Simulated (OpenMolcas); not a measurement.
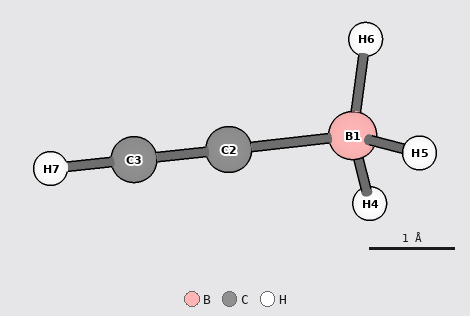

The structure as given in the input (ball-and-stick view, seen at a tilt; atoms are numbered from 1 in the order of the input).

Excited-state calculation of C₂H₄B (charge −1) (part 1 of 2)

C₂H₄B, charge −1, computed with CASSCF/cc-pVTZ (OpenMolcas 26.06).

The geometry comes from this level: GFN2-xTB.

### Input
```
>>> EXPORT MOLCAS_PRINT=2

&GATEWAY
  Coord
  7
  bohr
  B     -1.44108625     1.10872121    -0.47708026
  C      0.83455975    -0.65416649     0.27453941
  C      2.58346348    -1.99163905     0.85580027
  H     -3.29415168    -0.19496304    -1.00522091
  H     -0.84848703     2.39524676    -2.32169862
  H     -1.95975937     2.50585243     1.30827629
  H      4.12546110    -3.16905181     1.36538382
  Basis
  cc-pVTZ
  Group
  NoSym
  RICD

&SEWARD

&RASSCF
  FileOrb
  $CurrDir/step2.RasOrb
  Spin
  1
  Nactel
  8 0 0
  Inactive
  7
  Ras2
  7
  CIRoot
  4 4 1
  OrbListing
  Nothing
  OrbAppear
  Compact

&RASSI
  NrOfJobIphs
  1 all
```

Launch command:
```bash
export MOLCAS_MEM=1860
pymolcas step3.input > step3.log
```

### Log
```
--- Start Module: gateway ---

                                              &GATEWAY

                       available to each process: 1.9 GB of memory, 1 thread

++    Symmetry information:
      ---------------------

                    Character Table for C1

                             E
                    a        1  x, y, xy, Rz, z, xz, Ry, yz, Rx, I
--

++    Basis set information:
      ----------------------

      Basis set label: B.CC-PVTZ.........

      Electronic valence basis set:
      ------------------
      Associated Effective Charge   5.000000 au
      Associated Actual Charge      5.000000 au
      Nuclear Model: Point charge

      Shell  nPrim  nBasis  Cartesian Spherical Contaminant
         s      10       4        X
         p       5       3        X
         d       2       2                 X
         f       1       1                 X

      Basis set label: C.CC-PVTZ.........

      Electronic valence basis set:
      ------------------
      Associated Effective Charge   6.000000 au
      Associated Actual Charge      6.000000 au
      Nuclear Model: Point charge

      Shell  nPrim  nBasis  Cartesian Spherical Contaminant
         s      10       4        X
         p       5       3        X
         d       2       2                 X
         f       1       1                 X

      Basis set label: H.CC-PVTZ.........

      Electronic valence basis set:
      ------------------
      Associated Effective Charge   1.000000 au
      Associated Actual Charge      1.000000 au
      Nuclear Model: Point charge

      Shell  nPrim  nBasis  Cartesian Spherical Contaminant
         s       5       3        X
         p       2       2        X
         d       1       1                 X
--

++    Molecular structure info:
      -------------------------

                    ************************************************
                    **** Cartesian Coordinates / bohr, angstrom ****
                    ************************************************

     Center  Label                x              y              z                     x              y              z
        1      B1              -1.441086       1.108721      -0.477080             -0.762590       0.586710      -0.252460
        2      C2               0.834560      -0.654166       0.274539              0.441630      -0.346170       0.145280
        3      C3               2.583463      -1.991639       0.855800              1.367110      -1.053930       0.452870
        4      H4              -3.294152      -0.194963      -1.005221             -1.743190      -0.103170      -0.531940
        5      H5              -0.848487       2.395247      -2.321699             -0.449000       1.267510      -1.228590
        6      H6              -1.959759       2.505852       1.308276             -1.037060       1.326040       0.692310
        7      H7               4.125461      -3.169052       1.365384              2.183100      -1.676990       0.722530

                    ***************************************
                    *    InterNuclear Distances / bohr    *
                    ***************************************

               1 B1            2 C2            3 C3            4 H4            5 H5            6 H6
    1 B1       0.000000
    2 C2       2.975108        0.000000
    3 C3       5.252219        2.277139        0.000000
    4 H4       2.326452        4.346828        6.421667        0.000000
    5 H5       2.325713        4.344194        6.412453        3.797838        0.000000
    6 H6       2.325617        4.343104        6.408825        3.798325        3.797878        0.000000
    7 H7       7.258131        4.283062        2.005924        8.337603        8.324431        8.320920

               7 H7
    7 H7       0.000000

                    *******************************************
                    *    InterNuclear Distances / angstrom    *
                    *******************************************

               1 B1            2 C2            3 C3            4 H4            5 H5            6 H6
    1 B1       0.000000
    2 C2       1.574360        0.000000
    3 C3       2.779355        1.205010        0.000000
    4 H4       1.231105        2.300242        3.398200        0.000000
    5 H5       1.230714        2.298848        3.393324        2.009729        0.000000
    6 H6       1.230664        2.298272        3.391404        2.009987        2.009751        0.000000
    7 H7       3.840838        2.266499        1.061490        4.412070        4.405099        4.403241

               7 H7
    7 H7       0.000000

                    **************************************
                    *    Valence Bond Angles / degree    *
                    **************************************
                          Atom centers                 Phi
                      2 C2       1 B1       4 H4       109.55
                      2 C2       1 B1       5 H5       109.47
                      2 C2       1 B1       6 H6       109.43
                      4 H4       1 B1       5 H5       109.44
                      4 H4       1 B1       6 H6       109.47
                      5 H5       1 B1       6 H6       109.47
                      1 B1       2 C2       3 C3       179.62
                      2 C2       3 C3       7 H7       179.92

           ***************************************************************
           *              Valence Dihedral Angles / degree               *
           ***************************************************************
                    Atom centers                       Phi1     Phi2     Theta
           3 C3       2 C2       1 B1       4 H4        179.62   109.55  -164.73
           3 C3       2 C2       1 B1       5 H5        179.62   109.47    75.26
           3 C3       2 C2       1 B1       6 H6        179.62   109.43   -44.71
           1 B1       2 C2       3 C3       7 H7        179.62   179.92   -84.32
--

            Nuclear Potential Energy             51.23411001 au

--- Stop Module: gateway /rc=_RC_ALL_IS_WELL_ ---

--- Start Module: seward ---

                                              &SEWARD

                       available to each process: 1.9 GB of memory, 1 thread

               SEWARD will generate:
                  Multipole Moment integrals up to order  2
                  Kinetic Energy integrals
                  Nuclear Attraction integrals (point charge)
                  One-Electron Hamiltonian integrals
                  Velocity integrals
                  Orbital angular momentum around (  0.5932  -0.4609   0.1960 )
                  Velocity quadrupole around (  0.5932  -0.4609   0.1960 )
                  RI decomposed two-electron repulsion integrals stored Cholesky style
                   - acCD auxiliary basis
                   - CD Threshold:   1.00E-04

                   Integrals are discarded if absolute value <: 1.00E-14
                   Integral cutoff threshold is set to       <: 1.00E-16

            Nuclear Potential Energy             51.23411001 au

      Basis set specifications :
      Symmetry species         a
      Basis functions          146

--- Stop Module: seward /rc=_RC_ALL_IS_WELL_ ---
--- Module seward spent 2 seconds ---

--- Start Module: rasscf ---

                                              &RASSCF

                       available to each process: 1.9 GB of memory, 1 thread

      Header of the ONEINT file:
      --------------------------

      OrdInt status: non-squared

      Cartesian coordinates in angstrom:
      -----------------------------------------------------
      No.  Label        X            Y            Z
      -----------------------------------------------------
       1   B1        -0.76259000   0.58671000  -0.25246000
       2   C2         0.44163000  -0.34617000   0.14528000
       3   C3         1.36711000  -1.05393000   0.45287000
       4   H4        -1.74319000  -0.10317000  -0.53194000
       5   H5        -0.44900000   1.26751000  -1.22859000
       6   H6        -1.03706000   1.32604000   0.69231000
       7   H7         2.18310000  -1.67699000   0.72253000
      -----------------------------------------------------
      Nuclear repulsion energy =   51.23411001

++    Wave function specifications:
      -----------------------------

      Number of closed shell electrons          14
      Number of electrons in active shells       8
      Max number of holes in RAS1 space          0
      Max nr of electrons in RAS3 space          0
      Number of inactive orbitals                7
      Number of active orbitals                  7
      Number of secondary orbitals             132
      Spin quantum number                      0.0
      State symmetry                             1
--

++    Orbital specifications:
      -----------------------

      Symmetry species                           1
                                                 a
      Frozen orbitals                            0
      Inactive orbitals                          7
      Active orbitals                            7
      RAS1 orbitals                              0
      RAS2 orbitals                              7
      RAS3 orbitals                              0
      Secondary orbitals                       132
      Deleted orbitals                           0
      Number of basis functions                146
--

++    CI expansion specifications:
      ----------------------------

      Number of CSFs                           490
      Number of spin combinations              630
      Number of determinants                  1225
      Number of root(s) required                 4
      Root chosen for geometry opt.              4
      CI roots used                              1     2     3     4
      weights                                0.250 0.250 0.250 0.250
      highest root included in the CI            4
      max. size of the explicit Hamiltonian    200
--

++    Optimization specifications:
      ----------------------------

      RASSCF algorithm: LK RI/DF
      Maximum number of macro iterations       200
      Maximum number of SX iterations          100
      Threshold for RASSCF energy            1.000E-08
      Threshold for max MO rotation          1.000E-01
      Threshold for max BLB element          1.000E-04
      Level shift parameter                  5.000E-01
      Make Quasi-Newton update
--

      The MO-coefficients are taken from the file:
      step2.RasOrb
      Title: RASSCF average (pseudo-natural) orbitals

      Total molecular charge   -1.00

      ************************************************************************************************************************
      *                                            Wave function control section                                             *
      ************************************************************************************************************************

                                         RASSCF iterations: Energy and convergence statistics
                                         ----------------------------------------------------

          iter iter root      energy       change     param      element    value   shift minimum  type update hh:mm:ss
 Nr of preliminary CI iterations:   4
        1   1    4    0  -102.58106963    0.00E+00   2.10E-04   11  31 1 -7.63E-06   0.33   0.00    SX    NO    0:00:01
        2   1    4    0  -102.58106963   -3.83E-09  -8.88E-05   10  23 1 -4.09E-06   0.33   0.00    SX    NO    0:00:00
        3   1    3    0  -102.58106963   -7.20E-10  -4.12E-05   10  23 1 -2.10E-06   0.33   0.00    SX    NO    0:00:00
        4   5    4    0  -102.58107000   -3.67E-07* -1.29E-04   11  31 1  6.05E-06   0.33   0.00    SX    NO    0:00:00
        5   1    4    0  -102.58107000   -1.71E-09   9.64E-05    4  47 1 -7.92E-06   0.33   1.44    QN   YES    0:00:00
      Convergence after  5 iterations
        6   1    4    0  -102.58107000   -3.32E-10   9.64E-05   11  31 1 -1.71E-06   0.33   1.44    QN   YES    0:00:00

      ************************************************************************************************************************
                                                      Wave function printout:
                       occupation of active orbitals, and spin coupling of open shells (u,d: Spin up or down)
      ************************************************************************************************************************

      Note: transformation to natural orbitals
      has been made, which may change the order of the CSFs.

      printout of CI-coefficients larger than  0.05 for root  1
      energy=    -102.772864
      conf/sym  1111111     Coeff  Weight
             1  2222000   0.96655 0.93422
             3  2220200  -0.11942 0.01426
            14  22udud0   0.10728 0.01151
            15  22uudd0   0.09498 0.00902
            39  2u2200d  -0.06412 0.00411
            74  2202020  -0.12450 0.01550

      printout of CI-coefficients larger than  0.05 for root  2
      energy=    -102.531478
      conf/sym  1111111     Coeff  Weight
             7  222u00d  -0.97351 0.94773
             8  2220u0d   0.06099 0.00372
            26  22u0udd   0.11260 0.01268
            48  2u2d002  -0.07310 0.00534
            83  220u02d  -0.13589 0.01847

      printout of CI-coefficients larger than  0.05 for root  3
      energy=    -102.527543
      conf/sym  1111111     Coeff  Weight
            19  22u200d   0.97488 0.95039
            22  22u020d  -0.11836 0.01401
            80  220udud   0.12292 0.01511
           105  2ud2002   0.07569 0.00573

      printout of CI-coefficients larger than  0.05 for root  4
      energy=    -102.492395
      conf/sym  1111111     Coeff  Weight
             4  222u0d0   0.09755 0.00952
            11  22u2d00   0.98158 0.96349
            12  22ud200   0.07823 0.00612
            72  2202ud0  -0.06946 0.00482
            73  220u2d0   0.08323 0.00693

      Natural orbitals and occupation numbers for root  1
      sym 1:   1.996335   1.992738   1.942309   1.945416   0.057307   0.060176   0.005719

      Natural orbitals and occupation numbers for root  2
      sym 1:   1.994454   1.991704   1.946183   0.988376   0.022876   0.057033   0.999375

      Natural orbitals and occupation numbers for root  3
      sym 1:   1.994380   1.991666   0.986619   1.953267   0.049468   0.025308   0.999291

      Natural orbitals and occupation numbers for root  4
      sym 1:   1.994886   1.993660   1.002408   1.980844   0.998834   0.025281   0.004086
```

Timing: the OpenMolcas run behind this (7 atoms in its input) took 11 s on one thread of Arm Neoverse V2. The host was shared, so the time is rough.
